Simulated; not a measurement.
# C3H6Si: molecular dynamics

Aim: follow the molecule's vibrations and see whether its bonds hold. The start is relaxed first. Runs: 40 steps of 3 fs under a Langevin thermostat at 700 K; 150 steps of 0.5 fs at constant energy, with velocities drawn for 1000 K. SMILES of the start: [SiH3]C1=CC1.

Method: RKS B3LYP/6-31G*.

## 1. Starting point

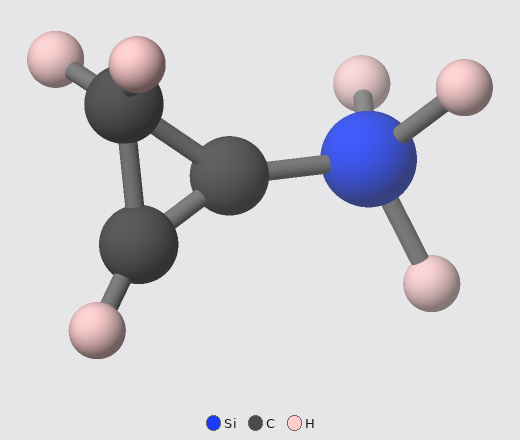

Start, viewed from a chosen angle; silicon blue, carbon dark grey, hydrogen pink.

As a file:

```xyz
10

Si   -0.8711    0.8864   -0.8361
C     0.0017   -0.2218    0.0094
C     0.3072   -1.4322    0.3132
C     1.1311   -0.3717    0.9730
H    -1.9058    0.2805   -1.7681
H    -1.6769    1.8353    0.0690
H    -0.0356    1.8082   -1.6839
H     0.2375   -2.4626    0.1995
H     0.8228   -0.1733    2.0545
H     2.0722   -0.2000    0.6725
```

## 2. Relaxing the start

input.yaml

```yaml
crystal:
  periodic: [false, false, false]
  atoms:
    - { symbol: Si, position_ang: [-0.8711, 0.8864, -0.8361] }
    - { symbol: C, position_ang: [0.0017, -0.2218, 0.0094] }
    - { symbol: C, position_ang: [0.3072, -1.4322, 0.3132] }
    - { symbol: C, position_ang: [1.1311, -0.3717, 0.973] }
    - { symbol: H, position_ang: [-1.9058, 0.2805, -1.7681] }
    - { symbol: H, position_ang: [-1.6769, 1.8353, 0.069] }
    - { symbol: H, position_ang: [-0.0356, 1.8082, -1.6839] }
    - { symbol: H, position_ang: [0.2375, -2.4626, 0.1995] }
    - { symbol: H, position_ang: [0.8228, -0.1733, 2.0545] }
    - { symbol: H, position_ang: [2.0722, -0.2, 0.6725] }
basis:
  gaussian: { orbitals: "6-31G*" }
hamiltonian:
  xc: b3lyp
relax:
  f_tol: 0.02
  max_steps: 40
scf:
  lower_state_search: "off"
```

On the command line:

```
$ dft run input.yaml --threads 1 --pin off --max-ram 2048MiB --backend cpu --events-out ev --progress --plain --runs-dir out
```

Standard output, cut to the lines that bear on the results:

```text
Warning: RAYON_NUM_THREADS=1 ignored (pool sized by the plan → 1); use --threads N
[...]
Functional definition: B3LYP
[...]
870 factors; integrals over basis functions are off by at most 4.4e-4 eV
[...]
mean field -11082.97580690 eV, -407.2918485928 hartree, gradient 1.8e-6 eV, S^2 0.000000; 0 other end points of the search recorded, 0 dependent functions left out
[...]
reference -11082.97602805 eV, -407.2918567200 hartree; 19, 19 occupied and 57, 57 virtual orbitals, 870 factors
relax step   1: F+E_penalty+E_count = -11082.97580690 eV  Δ(F+E_penalty+E_count) = +0.000e0 eV  max|allowed force component| = 4.896e0 eV/Å  Δτ_max = 0.0000 Å  (15 SCF iters, accepted)
[...]
relax step   3: F+E_penalty+E_count = -11083.65757488 eV  Δ(F+E_penalty+E_count) = +5.061e-2 eV  max|allowed force component| = 5.387e0 eV/Å  Δτ_max = 0.1595 Å  (19 SCF iters, rejected (line search))
[...]
relax step   5: F+E_penalty+E_count = -11083.91489190 eV  Δ(F+E_penalty+E_count) = -5.032e-3 eV  max|allowed force component| = 4.675e-2 eV/Å  Δτ_max = 0.0187 Å  (22 SCF iters, accepted)
[...]
relax step   7: F+E_penalty+E_count = -11083.91703657 eV  Δ(F+E_penalty+E_count) = -1.517e-3 eV  max|allowed force component| = 5.701e-2 eV/Å  Δτ_max = 0.0184 Å  (21 SCF iters, accepted)
[...]
relax step   9: F+E_penalty+E_count = -11083.91724043 eV  Δ(F+E_penalty+E_count) = -1.165e-4 eV  max|allowed force component| = 2.873e-2 eV/Å  Δτ_max = 0.0058 Å  (14 SCF iters, accepted)
[...]
relax step  10: F+E_penalty+E_count = -11083.91725878 eV  Δ(F+E_penalty+E_count) = -1.836e-5 eV  max|allowed force component| = 3.123e-3 eV/Å  Δτ_max = 0.0009 Å  (14 SCF iters, accepted)
Total energy: -11083.91748812 eV, -407.3264547394 hartree
Atom 0 at    -0.982273     0.988903    -0.923653 Å, force    -0.001227     0.001578    -0.002689 eV/Å
Atom 1 at     0.022510    -0.237633     0.014885 Å, force     0.000239     0.003123     0.000484 eV/Å
Atom 2 at     0.358623    -1.457339     0.332458 Å, force    -0.002017    -0.001711    -0.001921 eV/Å
Atom 3 at     1.141834    -0.419610     1.054328 Å, force    -0.000250    -0.000885     0.000356 eV/Å
Atom 4 at    -1.953262     0.302251    -1.816414 Å, force    -0.000164     0.000012     0.000379 eV/Å
Atom 5 at    -1.724007     1.862326     0.024773 Å, force     0.000034    -0.000117    -0.000235 eV/Å
Atom 6 at    -0.087884     1.848287    -1.744729 Å, force    -0.000315     0.000447     0.000626 eV/Å
Atom 7 at     0.197044    -2.516378     0.187357 Å, force     0.002224    -0.001552     0.002311 eV/Å
Atom 8 at     0.933561    -0.207880     2.106973 Å, force    -0.000177    -0.000410     0.001266 eV/Å
Atom 9 at     2.176954    -0.214125     0.767023 Å, force     0.001653    -0.000484    -0.000576 eV/Å
Dipole moment:    -0.002756    -0.121047    -0.001894 e Å
Checks for a lower state left out: stability, starts, cluster_reference, orbital_swaps, neighbouring_geometries, increment
```

Run time: 24 s. Hardware: 1 thread of Arm Neoverse V2, shared host; peak memory 0.13 GiB.

Step by step:

| step | energy from step 1 (eV) | largest force component (eV/Å) |
| --- | --- | --- |
| 1 | 0.0000 | 4.8958 |
| 2 | -0.7324 | 2.2543 |
| 3x | -0.6818 | 5.3869 |
| 4 | -0.9341 | 0.3499 |
| 5 | -0.9391 | 0.0467 |
| 6 | -0.9397 | 0.1595 |
| 7 | -0.9412 | 0.0570 |
| 8 | -0.9413 | 0.0249 |
| 9 | -0.9414 | 0.0287 |
| 10 | -0.9415 | 0.0031 |

Step 1 is the start. 1 step was tried and not accepted (3; marked x where the table lists them).

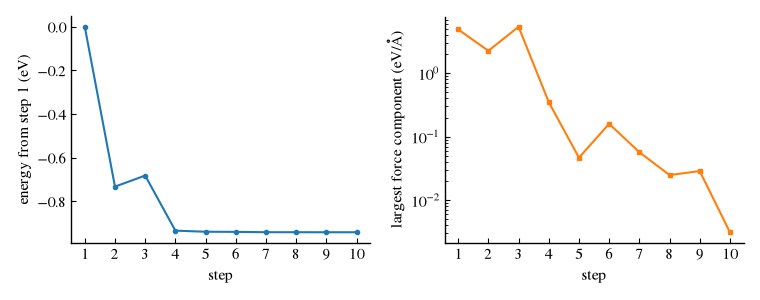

Energy and largest force along the relaxation.

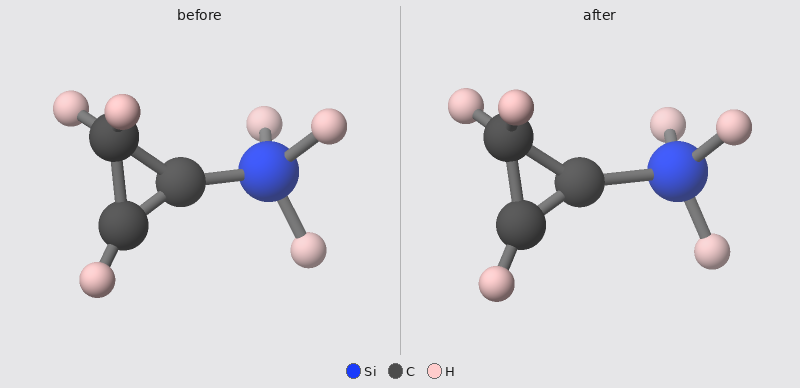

Before and after, at one scale.

After: Bond lengths: Si1–C2 1.843 Å, C2–C3 1.304 Å, C2–C4 1.538 Å, C3–C4 1.487 Å, Si1–H5 1.487 Å, Si1–H6 1.487 Å, Si1–H7 1.487 Å, C3–H8 1.081 Å, C4–H9 1.094 Å, C4–H10 1.094 Å. Angles (14 of 18 angles, heavy atoms first): Si1–C2–C3 152.5°, Si1–C2–C4 145.1°, C3–C2–C4 62.4°, C2–C3–C4 66.5°, C2–C4–C3 51.0°, C2–Si1–H5 110.8°, C2–Si1–H6 109.8°, C2–Si1–H7 109.7°, C2–C3–H8 147.7°, C4–C3–H8 145.8°, C2–C4–H9 119.3°, C2–C4–H10 119.3°, C3–C4–H9 120.1°, C3–C4–H10 120.1°.

## 3. Run 1

40 steps of 3 fs under a Langevin thermostat at 700 K, from the relaxed start.

input.yaml

```yaml
crystal:
  periodic: [false, false, false]
  atoms:
    - { symbol: Si, position_ang: [-0.982273, 0.988903, -0.923653] }
    - { symbol: C, position_ang: [0.02251, -0.237633, 0.014885] }
    - { symbol: C, position_ang: [0.358623, -1.457339, 0.332458] }
    - { symbol: C, position_ang: [1.141834, -0.41961, 1.054328] }
    - { symbol: H, position_ang: [-1.953262, 0.302251, -1.816414] }
    - { symbol: H, position_ang: [-1.724007, 1.862326, 0.024773] }
    - { symbol: H, position_ang: [-0.087884, 1.848287, -1.744729] }
    - { symbol: H, position_ang: [0.197044, -2.516378, 0.187357] }
    - { symbol: H, position_ang: [0.933561, -0.20788, 2.106973] }
    - { symbol: H, position_ang: [2.176954, -0.214125, 0.767023] }
basis:
  gaussian: { orbitals: "6-31G*" }
hamiltonian:
  xc: b3lyp
md:
  timestep: 3.0
  n_steps: 40
  ensemble: nvt_langevin
  temperature: 700.0
  initial_velocities: maxwell_boltzmann
  seed: 403659
  friction: 0.005
scf:
  lower_state_search: "off"
```

On the command line:

```
$ dft run input.yaml --threads 1 --pin off --max-ram 2048MiB --backend cpu --events-out ev --progress --plain --runs-dir out
```

Standard output, cut to the lines that bear on the results:

```text
Warning: RAYON_NUM_THREADS=1 ignored (pool sized by the plan → 1); use --threads N
[...]
[... 1 set-up line as earlier in the session ...]
[...]
868 factors; integrals over basis functions are off by at most 4.3e-4 eV
[...]
mean field -11083.91725694 eV, -407.3264462435 hartree, gradient 7.3e-6 eV, S^2 0.000000; 0 other end points of the search recorded, 0 dependent functions left out
[...]
reference -11083.91748663 eV, -407.3264546844 hartree; 19, 19 occupied and 57, 57 virtual orbitals, 868 factors
md step     0: t =     0.00 fs  T =   630.0 K  F+E_penalty+E_count = -11083.91725694 eV  E_kin = 0.814338 eV  (13 SCF iters)
[...]
md step    10: t =    30.00 fs  T = 199743.0 K  F+E_penalty+E_count = -11060.47741818 eV  E_kin = 258.187808 eV  (36 SCF iters)
[...]
md step    20: t =    60.00 fs  T = 286759.4 K  F+E_penalty+E_count = -11062.43489185 eV  E_kin = 370.665162 eV  (81 SCF iters)
[...]
Atom 1 at    -1.997694     1.881003     5.134537 Å, force     0.001364    -0.000561    -0.006167 eV/Å
Atom 2 at     0.970108     1.695904    -1.556661 Å, force     2.023765     0.250679    -0.765218 eV/Å
Atom 3 at     7.133551     0.812844    -8.682227 Å, force    -0.000325     0.000053     0.000456 eV/Å
Atom 4 at    -0.907951     1.278484     0.379015 Å, force     0.068745     0.185996    -0.611794 eV/Å
Atom 5 at    -1.410739     2.935583    -1.234807 Å, force     0.136899    -0.991724    -0.544595 eV/Å
Atom 6 at    -1.225220     0.134122    -1.588404 Å, force    -0.146563     0.679222    -0.524212 eV/Å
Atom 7 at   -75.249182  -126.612721   -17.722179 Å, force     0.000010     0.000021     0.000015 eV/Å
Atom 8 at    -9.704599    32.189109   171.470440 Å, force    -0.000005    -0.000013    -0.000021 eV/Å
Atom 9 at    42.474435     3.959005   -89.691761 Å, force    -0.000064    -0.000005     0.000134 eV/Å
Dipole moment:     2.182874     5.416144    -3.869297 e Å
Checks for a lower state left out: stability, starts, cluster_reference, orbital_swaps, neighbouring_geometries, increment
```

Wall time 2.7 min (1 thread of Arm Neoverse V2, shared host); peak memory 0.16 GiB.

## 4. What the atoms did

The trajectory, every 3 steps (energies from step 0):

| time (fs) | T (K) | potential energy change (meV/atom) |
| --- | --- | --- |
| 0.0 | 630 | 0.0 |
| 9.0 | 437 | 75.4 |
| 18.0 | 760 | 251.3 |
| 27.0 | 151909 | 1549.3 |
| 36.0 | 365262 | 1813.0 |
| 45.0 | 332265 | 1852.2 |
| 54.0 | 302975 | 2240.6 |
| 63.0 | 279544 | 2387.2 |
| 72.0 | 257272 | 2190.2 |
| 81.0 | 468428 | 3426.6 |
| 90.0 | 425335 | 3708.3 |
| 99.0 | 392886 | 3645.7 |
| 108.0 | 360093 | 3577.5 |
| 117.0 | 331297 | 3679.3 |
| 120.0 | 322285 | 3587.5 |

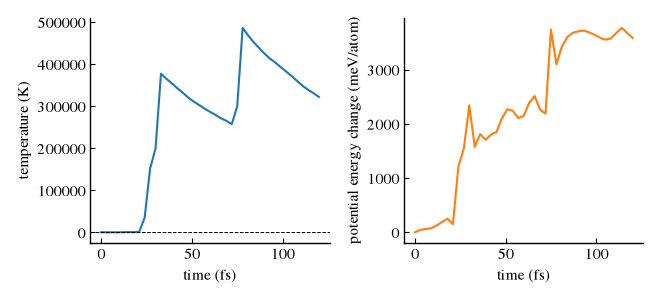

Traces against time; each panel has its own scale. The dashed line is the set temperature.

Bonds that form or break, judged by distance (formed within 1.15 times the sum of covalent radii and held on average over 12 fs, broken when stretched by half; pairs already stretched at the start don't count as bonds):

| time (fs) | bond | event |
| --- | --- | --- |
| 27.0 | C3–H8 | breaks |
| 33.0 | C4–H9 | breaks |
| 36.0 | C2–C4 | breaks |
| 45.0 | C3–C4 | breaks |
| 63.0 | C4–H10 | breaks |
| 81.0 | C2–C3 | breaks |
| 90.0 | Si1–C2 | breaks |
| 105.0 | Si1–C3 | forms |

On run 1: The run blows up, reaching 486265 K, so it describes no real motion.

(Continued in part 2 of 2.)
